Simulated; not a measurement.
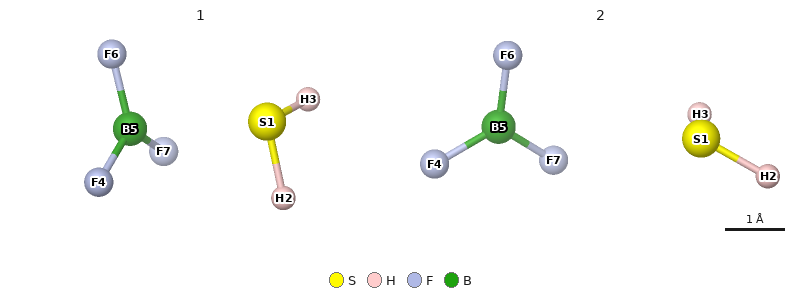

Two geometries of BH₂SF₃, drawn at one scale. One is the start of a relaxation, the other its converged end. Style: ball-and-stick. Shown from a free direction.

Method: RKS PBE-D4/def2-SVP. Settings: no spin polarisation; force threshold 0.02 eV/Å; at most 40 steps.

Which geometry has the lower energy?

Structure 1 is the relaxed one. The run prepares the start of a later molecular dynamics calculation, from a guessed geometry. H2 moves most after the best rigid fit: 1.52 Å. Largest moves by element: H 1.52 Å, F 1.34 Å, S 0.68 Å, B 0.56 Å. Some distances before and after: S1–B5 3.886 → 2.726 Å, B5–F7 1.303 → 1.336 Å, S1–H2 1.329 → 1.362 Å, B5–F6 1.299 → 1.332 Å. The energy falls by 6.58 kcal/mol in 14 accepted moves (15 points after the start). The largest force component goes from 1.3 to 0.0059 eV/Å. The line search rejected the trial step at point 2 of the run, counted from 0.

Limits of the set-up: the start holds two separate molecules, 2.9 Å apart at their closest, whose relative position is a soft coordinate.

The PBE-D4/def2-SVP relaxation behind this (7 atoms in its input) took 32 s on one thread of AMD EPYC 7B13 (Zen 3), with a peak memory of 0.15 GiB. Launch command: `dft run input.yaml --threads 1 --pin off --max-ram 2048MiB --backend cpu --events-out ev --progress --plain --runs-dir out`. The host was shared with other jobs. The program was a development build.
